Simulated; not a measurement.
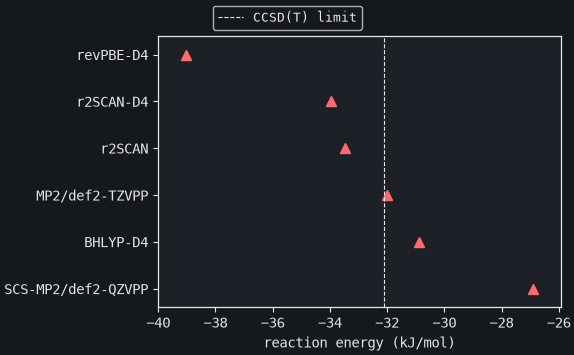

Electronic reaction energy of C₂H₈GeO (CC[O][GeH3]) + CH₅NS (NCS) → CH₇GeNS (NC[S][GeH3]) + C₂H₆O (CCO) (SMILES in brackets) at several levels (functionals in def2-TZVPP unless a basis is named), isolated molecules at PBE0-D4 triple-zeta geometries, minima by their frequencies, no zero-point or thermal terms. The line is frozen-core CCSD(T) at the basis limit (MP2 extrapolated from triple and quadruple zeta, plus CCSD(T) less MP2 in a smaller set). No dispersion term is added to r2SCAN. The distance of MP2/def2-TZVPP and SCS-MP2/def2-QZVPP to the limit includes basis error.

What range do the values span, the line included?

From −39.0 kJ/mol (revPBE-D4) to −26.9 kJ/mol (SCS-MP2/def2-QZVPP).

Which level comes closest to the line (CCSD(T) limit), and which misses most?

Closest MP2/def2-TZVPP (−32.0 kJ/mol), against −32.1 kJ/mol; farthest revPBE-D4 (−39.0 kJ/mol).

Caveats: no scalar relativity up to krypton; outer-core shells are correlated without core-valence functions, which makes the correlated values less sure; one conformer of each flexible molecule.
